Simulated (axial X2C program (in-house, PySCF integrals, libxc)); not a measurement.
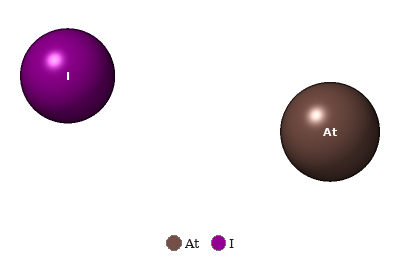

*The molecule at the reference distance of 3.433 Å.*

**Run report: AtI⁻, relativistic diatomic calculation**

AtI⁻, single determinant with Ω = 1/2. The distance is the PBE0 minimum at charge −1. Computed at this level: expectation values, HF and Kohn-Sham, two-component X2C with atomic mean-field Coulomb and Gaunt terms, At dyall-acv3z, I dyall-acv3z (cores contracted) (axial X2C program (in-house, PySCF integrals, libxc)).

The input:
```
{"zs": [85, 53], "q": -1, "bas": ["dyall-acv3z", "dyall-acv3z"], "r0": 2.8, "levels": ["PBE0", "HF", "BP86", "LDA", "BHandHLYP"], "nst": 2}
```

The line is the task of a batch: nuclear charges, charge, bases, the levels to run, a first guess of the distance and further settings. This report covers the levels named above. The log is that of the reference distance, started from orbitals converged before.

Hardware: 1 thread of Arm Neoverse V2, 24 GiB of memory available, shared host.

The run was one of a batch that the task file lists, launched with:
```bash
python <driver script> task.json out
```

Log:
```
two-component X2C + atomic mean field  PBE0
basis functions 304  fitting functions 1595  grid points 5806
iter        total energy     max residual
   1     -29997.216517422     7.09e-05
   2     -29997.216517422     3.70e-06
converged
one-electron -42367.59343062  Coulomb 12307.40312046  exact exchange -148.79352809  xc functional -455.35426653  nuclear repulsion 694.41984713  atomic mean-field constant -27.29825978
```

Expectation values by level of theory:

```csv
quantity,PBE0,HF,BP86,LDA,BHandHLYP
effective field for an electron dipole moment (GV/cm),20.4,20.8,17.8,15.5,18.7
field gradient at the first nucleus (a.u.),12.5,15.9,11.2,11.1,13.1
field gradient at the second nucleus (a.u.),5.29,2.59,5.45,5.56,4.78
"A∥/gI, first nucleus (MHz)",1120,998,1150,1220,1230
"A∥/gI, second nucleus (MHz)",733,796,684,698,804
```

Each column comes from one determinant, in a basis with contracted cores. The levels disagree widely: the field gradient at the second nucleus runs from 2.59 to 5.56 a.u. They may not all have settled in the same state, and these values aren't reliable properties of the molecule.

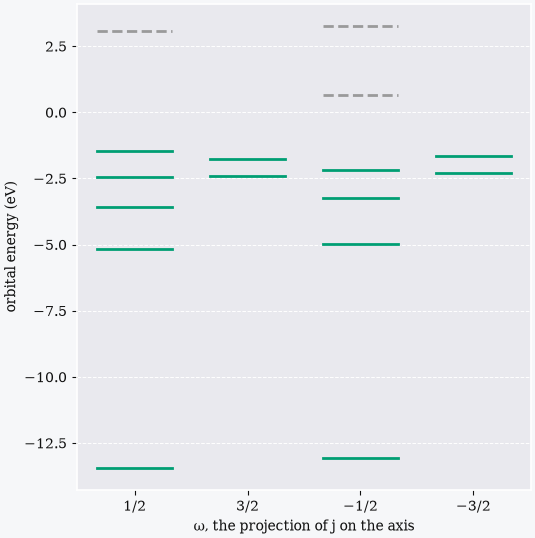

*Orbital energies (PBE0) near the frontier at 3.43 Å, filled (solid) and empty (dashed).*

The highest filled spinor (1/2; 53 % At p, 36 % I p) lies at −1.44 eV, the lowest empty one (−1/2; 56 % At p, 32 % I p) at 0.65 eV.

Key numbers:

| quantity | value |
| --- | --- |
| outcome | converged; the levels of theory disagree widely |
| wall time | 12 s |
| peak memory | 0.86 GiB |
